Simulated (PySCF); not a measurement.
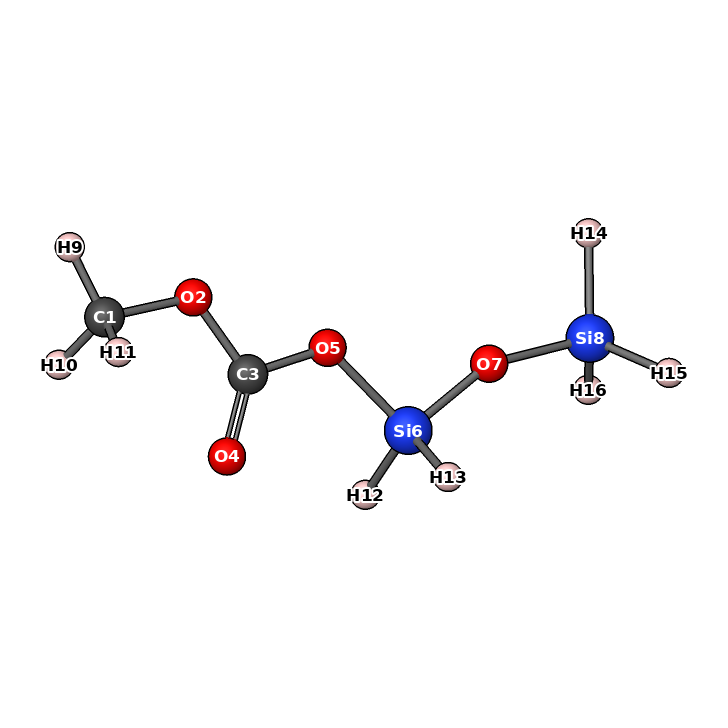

The questions are on Hirshfeld charges. The computed structure is the end point of a GFN2-xTB optimisation. No frequency run is at hand to confirm it as a minimum. Level of theory: PBE0/pcSseg-1, gas phase (PySCF 2.14.0).

Give the Hirshfeld charges atom by atom.

```json
{"atom": "C1", "value (e)": "−0.03"}
{"atom": "O2", "value (e)": "−0.11"}
{"atom": "C3", "value (e)": "0.27"}
{"atom": "O4", "value (e)": "−0.28"}
{"atom": "O5", "value (e)": "−0.19"}
{"atom": "Si6", "value (e)": "0.46"}
{"atom": "O7", "value (e)": "−0.30"}
{"atom": "Si8", "value (e)": "0.41"}
{"atom": "H9", "value (e)": "0.06"}
{"atom": "H10", "value (e)": "0.05"}
{"atom": "H11", "value (e)": "0.05"}
{"atom": "H12", "value (e)": "−0.08"}
{"atom": "H13", "value (e)": "−0.08"}
{"atom": "H14", "value (e)": "−0.07"}
{"atom": "H15", "value (e)": "−0.08"}
{"atom": "H16", "value (e)": "−0.08"}
```

The geometry is semi-empirical. Around Si such bond lengths and angles can be off by a tenth of an ångström or more and by several degrees, and values that hang on the shape move with them.

Timing: the PBE0/pcSseg-1 NMR shielding run behind this (16 atoms in its input) took 67 s of wall time on one thread of Arm Neoverse N1, with a peak memory of 0.98 GiB. The host was shared with other jobs, which can slow a run.
